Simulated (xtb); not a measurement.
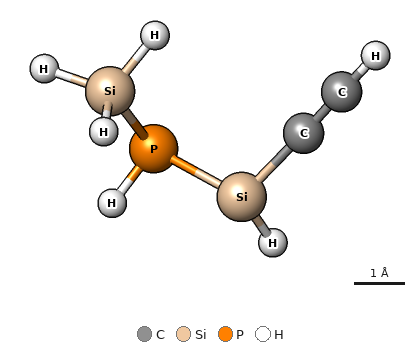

*The structure as given in the input (ball-and-stick view, seen at a tilt).*

Bond lengths as drawn: C–C 1.21 Å, C–H 1.05 Å, C–Si 1.84 Å, H–P 1.38 Å, H–Si 1.46 to 1.47 Å and P–Si 2.23 Å.

## Frequency calculation, with input and output: C₂H₆PSi₂

C₂H₆PSi₂, multiplicity 2, computed with GFN2-xTB (xtb 6.7.1).

The geometry was optimised with GFN2-xTB.

**Input (geom.xyz)**
```
11

C     -0.07619900     2.08304000     2.09515800
C     -0.68860100     1.22605100     1.50760800
Si    -1.59505500     0.02743100     0.44326600
P     -0.24193700    -1.64264900    -0.13919200
Si     1.23868600    -0.62251500    -1.45710800
H      0.45505600     2.80521200     2.64666000
H     -2.72697000    -0.50297100     1.21956200
H     -1.04604600    -2.11273000    -1.16011800
H      2.01347300    -1.67250600    -2.11753200
H      0.59247300     0.22475800    -2.46231300
H      2.07512000     0.18686900    -0.57600100
```

**File .CHRG**
```
0
```

**File .UHF**
```
1
```

**File xcontrol**
```
$symmetry
   desy=0.3
$end
```

Run on 1 thread of Intel Xeon @ 2.70GHz, 189 GiB of memory available, shared host.

Command:
```bash
xtb geom.xyz --hess --gfn 2 --input xcontrol > xtb.out
```

**What the program printed**
```
* xtb version 6.7.1
   ID    Z sym.   atoms
    1    6 C      1, 2
    2   14 Si     3, 5
    3   15 P      4
    4    1 H      6-11

           -------------------------------------------------
          |                Calculation Setup                |
           -------------------------------------------------

          program call               : xtb geom.xyz --hess --gfn 2 --input xcontrol
          coordinate file            : geom.xyz
          omp threads                :                     1

           -------------------------------------------------
          |                 G F N 2 - x T B                 |
           -------------------------------------------------

      * Hamiltonian:
        H0-scaling (s, p, d)           1.850000    2.230000    2.230000
        zeta-weighting                 0.500000
      * Dispersion:
        s8                             2.700000
        a1                             0.520000
        a2                             5.000000
        s9                             5.000000
      * Repulsion:
        kExp                           1.500000    1.000000
        rExp                           1.000000
      * Coulomb:
        alpha                          2.000000
        third order                    shell-resolved
        anisotropic                    true
        a3                             3.000000
        a5                             4.000000
        cn-shift                       1.200000
        cn-exp                         4.000000
        max-rad                        5.000000

          ...................................................
          :                      SETUP                      :
          :.................................................:
          :  # basis functions                  44          :
          :  # atomic orbitals                  41          :
          :  # shells                           19          :
          :  # electrons                        27          :
          :  max. iterations                   250          :
          :  Hamiltonian                  GFN2-xTB          :
          :  restarted?                      false          :
          :  GBSA solvation                  false          :
          :  PC potential                    false          :
          :  electronic temp.          300.0000000     K    :
          :  accuracy                    1.0000000          :
          :  -> integral cutoff          0.2500000E+02      :
          :  -> integral neglect         0.1000000E-07      :
          :  -> SCF convergence          0.1000000E-05 Eh   :
          :  -> wf. convergence          0.1000000E-03 e    :
          :  Broyden damping             0.4000000          :
          :  net charge                          0          :
          :  unpaired electrons                  1          :
          ...................................................

 iter      E             dE          RMSdq      gap      omega  full diag
   1    -13.2903928 -0.132904E+02  0.836E+00    2.21       0.0  T
   2    -13.3992862 -0.108893E+00  0.394E+00    2.17       1.0  T
   3    -13.4005420 -0.125580E-02  0.213E+00    2.37       1.0  T
   4    -13.3975868  0.295524E-02  0.106E+00    2.35       1.0  T
   5    -13.4013121 -0.372537E-02  0.756E-01    2.43       1.0  T
   6    -13.4032781 -0.196591E-02  0.488E-01    2.41       1.0  T
   7    -13.4034628 -0.184736E-03  0.154E-01    2.41       1.0  T
   8    -13.4034909 -0.280645E-04  0.621E-02    2.42       1.0  T
   9    -13.4034937 -0.282753E-05  0.325E-02    2.42       1.0  T
  10    -13.4034946 -0.963234E-06  0.184E-02    2.42       1.6  T
  11    -13.4034953 -0.629332E-06  0.719E-03    2.42       4.2  T
  12    -13.4034953 -0.169369E-07  0.305E-03    2.42       9.9  T
  13    -13.4034953 -0.992494E-08  0.949E-04    2.42      31.8  T
  14    -13.4034953 -0.159265E-08  0.366E-04    2.42      82.3  T

   *** convergence criteria satisfied after 14 iterations ***

         #    Occupation            Energy/Eh            Energy/eV
      -------------------------------------------------------------
         1        2.0000           -0.7402787             -20.1440
       ...           ...                  ...                  ...
         8        2.0000           -0.4387569             -11.9392
         9        2.0000           -0.4344361             -11.8216
        10        2.0000           -0.4254231             -11.5764
        11        2.0000           -0.4233258             -11.5193
        12        2.0000           -0.3932819             -10.7017
        13        2.0000           -0.3798586             -10.3365
        14        1.0000           -0.3059483              -8.3253 (HOMO)
        15                         -0.2171193              -5.9081 (LUMO)
        16                         -0.2128803              -5.7928
        17                         -0.2060055              -5.6057
        18                         -0.1903127              -5.1787
        19                         -0.1871733              -5.0932
       ...                                ...                  ...
        41                          1.3640000              37.1163
      -------------------------------------------------------------
                  HL-Gap            0.0888290 Eh            2.4172 eV
             Fermi-level           -0.3022187 Eh           -8.2238 eV

 SCC (total)                   0 d,  0 h,  0 min,  0.016 sec
 SCC setup                      ...        0 min,  0.000 sec (  0.807%)
 Dispersion                     ...        0 min,  0.000 sec (  0.746%)
 classical contributions        ...        0 min,  0.000 sec (  1.066%)
 integral evaluation            ...        0 min,  0.002 sec ( 14.906%)
 iterations                     ...        0 min,  0.009 sec ( 53.994%)
 molecular gradient             ...        0 min,  0.004 sec ( 26.881%)
 printout                       ...        0 min,  0.000 sec (  1.491%)

         :::::::::::::::::::::::::::::::::::::::::::::::::::::
         ::                     SUMMARY                     ::
         :::::::::::::::::::::::::::::::::::::::::::::::::::::
         :: total energy             -13.193299397911 Eh    ::
         :: gradient norm              0.000114970097 Eh/a0 ::
         :: HOMO-LUMO gap              2.417160844373 eV    ::
         ::.................................................::
         :: SCC energy               -13.403477936886 Eh    ::
         :: -> isotropic ES            0.027848025056 Eh    ::
         :: -> anisotropic ES         -0.008960224552 Eh    ::
         :: -> anisotropic XC          0.012060491059 Eh    ::
         :: -> dispersion             -0.009465898086 Eh    ::
         :: repulsion energy           0.210178538975 Eh    ::
         :: add. restraining           0.000000000000 Eh    ::
         :: total charge              -0.000000000000 e     ::
         :::::::::::::::::::::::::::::::::::::::::::::::::::::

           -------------------------------------------------
          |                Numerical Hessian                |
           -------------------------------------------------
step length          :   0.00500
SCC accuracy         :   0.30000
Hessian scale factor :   1.00000
frozen atoms in %    :   0.00000    0
RMS gradient         :   0.00012
estimated CPU  time      0.01 min

writing file <hessian>.

 projected vibrational frequencies (cm⁻¹)
eigval :       -0.00    -0.00    -0.00    -0.00     0.00     0.00
eigval :       26.40    61.83    85.23   111.20   211.64   253.85
eigval :      433.71   445.70   466.48   510.17   516.45   594.82
eigval :      642.55   662.18   680.56   699.89   739.46   755.15
eigval :      770.16   780.28  2153.32  2171.63  2235.42  2261.79
eigval :     2285.97  2321.20  3347.19
           -------------------------------------------------
          |                Property Printout                |
           -------------------------------------------------

    * Orbital Energies and Occupations

         #    Occupation            Energy/Eh            Energy/eV
      -------------------------------------------------------------
         1        2.0000           -0.7402784             -20.1440
         2        2.0000           -0.6986273             -19.0106
         3        2.0000           -0.6119420             -16.6518
         4        2.0000           -0.5956398             -16.2082
         5        2.0000           -0.5141335             -13.9903
         6        2.0000           -0.4572987             -12.4437
         7        2.0000           -0.4447845             -12.1032
         8        2.0000           -0.4387568             -11.9392
         9        2.0000           -0.4344367             -11.8216
        10        2.0000           -0.4254238             -11.5764
        11        2.0000           -0.4233266             -11.5193
        12        2.0000           -0.3932819             -10.7017
        13        2.0000           -0.3798584             -10.3365
        14        1.0000           -0.3059495              -8.3253 (HOMO)
        15                         -0.2171200              -5.9081 (LUMO)
        16                         -0.2128807              -5.7928
        17                         -0.2060054              -5.6057
        18                         -0.1903122              -5.1787
        19                         -0.1871731              -5.0932
        20                         -0.1706753              -4.6443
        21                         -0.1688944              -4.5958
        22                         -0.1346235              -3.6633
        23                         -0.1128611              -3.0711
        24                         -0.0930150              -2.5311
        25                         -0.0842894              -2.2936
       ...                                ...                  ...
        41                          1.3639995              37.1163
      -------------------------------------------------------------
                  HL-Gap            0.0888294 Eh            2.4172 eV
             Fermi-level           -0.3022193 Eh           -8.2238 eV

     #   Z          covCN         q      C6AA      α(0)
     1   6 C        1.910    -0.077    33.205     9.306
     2   6 C        1.862    -0.113    34.289     9.458
     3  14 Si       2.732     0.421   178.268    29.322
     4  15 P        2.836    -0.468   183.103    24.321
     5  14 Si       3.689     0.463    98.156    18.978
     6   1 H        0.928     0.078     1.998     2.210
     7   1 H        0.916    -0.051     4.128     3.178
     8   1 H        0.977    -0.006     3.158     2.777
     9   1 H        0.919    -0.079     4.870     3.452
    10   1 H        0.918    -0.078     4.866     3.450
    11   1 H        0.919    -0.090     5.228     3.576

 Mol. C6AA /au·bohr⁶  :       3592.594227
 Mol. C8AA /au·bohr⁸  :     159158.518317
 Mol. α(0) /au        :        110.028593

Wiberg/Mayer (AO) data.
largest (>0.10) Wiberg bond orders for each atom

 ---------------------------------------------------------------------------
     #   Z sym  total        # sym  WBO       # sym  WBO       # sym  WBO
 ---------------------------------------------------------------------------
     1   6 C    3.969 --     2 C    2.857     6 H    0.966     3 Si   0.105
     2   6 C    3.951 --     1 C    2.857     3 Si   0.982
     3  14 Si   3.037 --     4 P    1.019     2 C    0.982     7 H    0.866
                             1 C    0.105
     4  15 P    3.258 --     3 Si   1.019     8 H    0.978     5 Si   0.965
     5  14 Si   3.674 --     4 P    0.965     9 H    0.885    11 H    0.884
                            10 H    0.882
     6   1 H    0.992 --     1 C    0.966
     7   1 H    0.996 --     3 Si   0.866
     8   1 H    0.999 --     4 P    0.978
     9   1 H    0.993 --     5 Si   0.885
    10   1 H    0.994 --     5 Si   0.882
    11   1 H    0.992 --     5 Si   0.884
 ---------------------------------------------------------------------------

Molecule has no symmetry elements
It seems to be the C1 point group
Topologies differ in total number of bonds
Writing topology from bond orders to xtbtopo.mol

molecular dipole:
                 x           y           z       tot (Debye)
 q only:       -0.211       1.036      -0.361
   full:       -0.030       0.475      -0.427       1.625
molecular quadrupole (traceless):
                xx          xy          yy          xz          yz          zz
 q only:        4.214      -1.170      -5.602      -1.095       0.776       1.387
  q+dip:        1.471       3.153      -2.687       2.419       3.980       1.215
   full:        2.295       2.098      -3.441       1.188       3.484       1.147

           -------------------------------------------------
          |               Frequency Printout                |
           -------------------------------------------------
 projected vibrational frequencies (cm⁻¹)
eigval :       -0.00    -0.00    -0.00    -0.00     0.00     0.00
eigval :       26.40    61.83    85.23   111.20   211.64   253.85
eigval :      433.71   445.70   466.48   510.17   516.45   594.82
eigval :      642.55   662.18   680.56   699.89   739.46   755.15
eigval :      770.16   780.28  2153.32  2171.63  2235.42  2261.79
eigval :     2285.97  2321.20  3347.19
 reduced masses (amu)
   1: 23.54   2: 20.88   3: 22.23   4: 24.13   5: 19.38   6: 22.25   7: 19.05   8:  7.24
   9: 14.84  10: 23.13  11: 10.80  12: 13.32  13: 13.42  14: 15.05  15:  3.17  16: 23.52
  17:  7.54  18:  4.88  19:  2.95  20:  6.14  21:  3.20  22: 16.27  23:  3.73  24:  3.22
  25:  2.95  26:  1.82  27: 10.32  28:  2.70  29:  1.82  30:  1.77  31:  1.98  32:  1.95
  33:  2.44
 IR intensities (km·mol⁻¹)
   1:  0.07   2:  0.36   3:  0.36   4:  0.08   5:  0.28   6:  0.07   7:  0.96   8:  0.22
   9:  0.77  10:  0.71  11:  3.59  12: 10.09  13: 13.39  14:  9.80  15: 32.84  16: 68.82
  17: 43.94  18:123.93  19: 30.11  20: 19.07  21: 86.91  22: 83.07  23:133.95  24:363.84
  25:186.65  26:122.64  27: 16.96  28:273.35  29:188.73  30:177.92  31:142.93  32:194.72
  33:  1.37
 Raman intensities (Ä⁴*amu⁻¹)
   1:  0.00   2:  0.00   3:  0.00   4:  0.00   5:  0.00   6:  0.00   7:  0.00   8:  0.00
   9:  0.00  10:  0.00  11:  0.00  12:  0.00  13:  0.00  14:  0.00  15:  0.00  16:  0.00
  17:  0.00  18:  0.00  19:  0.00  20:  0.00  21:  0.00  22:  0.00  23:  0.00  24:  0.00
  25:  0.00  26:  0.00  27:  0.00  28:  0.00  29:  0.00  30:  0.00  31:  0.00  32:  0.00
  33:  0.00
 output can be read by thermo (or use thermo option).
 writing <g98.out> molden fake output.
 recommended (thermochemical) frequency scaling factor: 1.0
           -------------------------------------------------
          |             Thermodynamic Functions             |
           -------------------------------------------------

c1  symmetry found (for desy threshold:  0.30E+00) used in thermo

          ...................................................
          :                      SETUP                      :
          :.................................................:
          :  # frequencies                          27      :
          :  # imaginary freq.                       0      :
          :  linear?                             false      :
          :  only rotor calc.                    false      :
          :  symmetry                               c1      :
          :  rotational number                       1      :
          :  scaling factor                  1.0000000      :
          :  rotor cutoff                   50.0000000 cm⁻¹ :
          :  imag. cutoff                  -20.0000000 cm⁻¹ :
          :.................................................:

    mode    ω/cm⁻¹     T·S(HO)/kcal·mol⁻¹    T·S(FR)/kcal·mol⁻¹   T·S(vib)
   ------------------------------------------------------------------------
       1     26.40    -1.81359 (  7.21%)    -1.24511 ( 92.79%)    -1.28613
       2     61.83    -1.31127 ( 70.04%)    -0.99340 ( 29.96%)    -1.21604
       3     85.23    -1.12301 ( 89.41%)    -0.89836 ( 10.59%)    -1.09922
       4    111.20    -0.96834 ( 96.07%)    -0.81962 (  3.93%)    -0.96250
       5    211.64    -0.60509 ( 99.69%)    -0.62904 (  0.31%)    -0.60516
       6    253.85    -0.50795 ( 99.85%)    -0.57517 (  0.15%)    -0.50805
   ------------------------------------------------------------------------

   temp. (K)  partition function   enthalpy   heat capacity  entropy
                                   cal/mol     cal/K/mol   cal/K/mol   J/K/mol
 298.15  VIB  0.122E+04             4045.581     24.096     25.497
         ROT  0.367E+06              888.752      2.981     28.442
         INT  0.446E+09             4934.333     27.077     53.940
         TR   0.123E+28             1481.254      4.968     40.173
         TOT                        6415.5874    32.0451    94.1127   393.7677

       T/K    H(0)-H(T)+PV         H(T)/Eh          T*S/Eh         G(T)/Eh
   ------------------------------------------------------------------------
    298.15    0.102239E-01    0.699672E-01    0.447160E-01    0.252512E-01
   ------------------------------------------------------------------------

         :::::::::::::::::::::::::::::::::::::::::::::::::::::
         ::                  THERMODYNAMIC                  ::
         :::::::::::::::::::::::::::::::::::::::::::::::::::::
         :: total free energy         -13.168048240062 Eh   ::
         ::.................................................::
         :: total energy              -13.193299397998 Eh   ::
         :: zero point energy           0.059743263047 Eh   ::
         :: G(RRHO) w/o ZPVE           -0.034492105111 Eh   ::
         :: G(RRHO) contrib.            0.025251157936 Eh   ::
         :::::::::::::::::::::::::::::::::::::::::::::::::::::

           -------------------------------------------------
          | TOTAL ENERGY              -13.193299397998 Eh   |
          | TOTAL ENTHALPY            -13.123332245719 Eh   |
          | TOTAL FREE ENERGY         -13.168048240062 Eh   |
          | GRADIENT NORM               0.000115118051 Eh/α |
          | HOMO-LUMO GAP               2.417172272261 eV   |
           -------------------------------------------------

------------------------------------------------------------------------
------------------------------------------------------------------------
 total:
 *  cpu-time:     0 d,  0 h,  0 min,  0.876 sec
 * ratio c/w:     0.999 speedup
 SCF:
 *  cpu-time:     0 d,  0 h,  0 min,  0.016 sec
 * ratio c/w:     0.997 speedup
 analytical hessian:
 *  cpu-time:     0 d,  0 h,  0 min,  0.842 sec
 * ratio c/w:     0.999 speedup
```

**Standard error**
```
normal termination of xtb
```

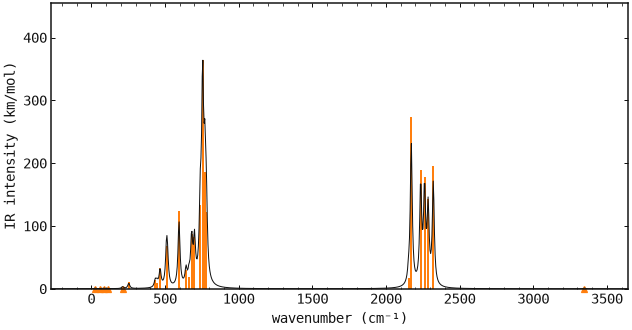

*Harmonic infrared spectrum, unscaled: sticks (degenerate modes added up, dark ones marked on the axis) with a Lorentzian envelope of 16 cm⁻¹ full width, scaled to the tallest stick.*

27 modes from 26 to 3347 cm⁻¹, none imaginary. The strongest line is at 755 cm⁻¹ (364 km/mol).

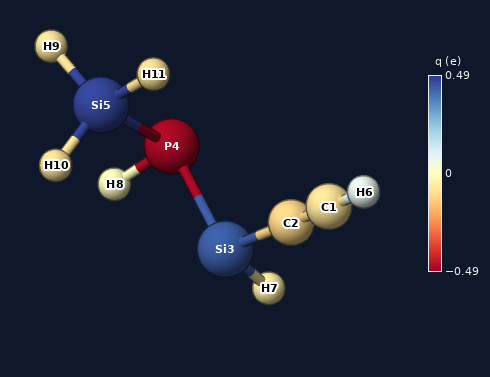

*Mulliken charges, as the colour of each atom (ball-and-stick view, seen at a tilt; atoms are numbered from 1 in the order of the input).*

By element: C −0.11 to −0.08, Si +0.42 to +0.46, P −0.47 and H −0.09 to +0.08 e.

**Summary**

```json
{"quantity": "outcome", "value": "converged"}
{"quantity": "electrons treated", "value": "27"}
{"quantity": "total energy", "value": "−13.193299 hartree"}
{"quantity": "dispersion energy", "value": "−0.009466 hartree"}
{"quantity": "basis functions", "value": "44"}
{"quantity": "zero-point energy", "value": "0.059743 hartree"}
{"quantity": "dipole moment", "value": "1.62 D"}
{"quantity": "wavenumbers, lowest and highest", "value": "26 and 3347 cm⁻¹"}
{"quantity": "wall time", "value": "0.92 s"}
{"quantity": "peak memory", "value": "0.07 GiB"}
```

The record of the run, not the program, notes: no spin polarisation: high-spin states lie too high.
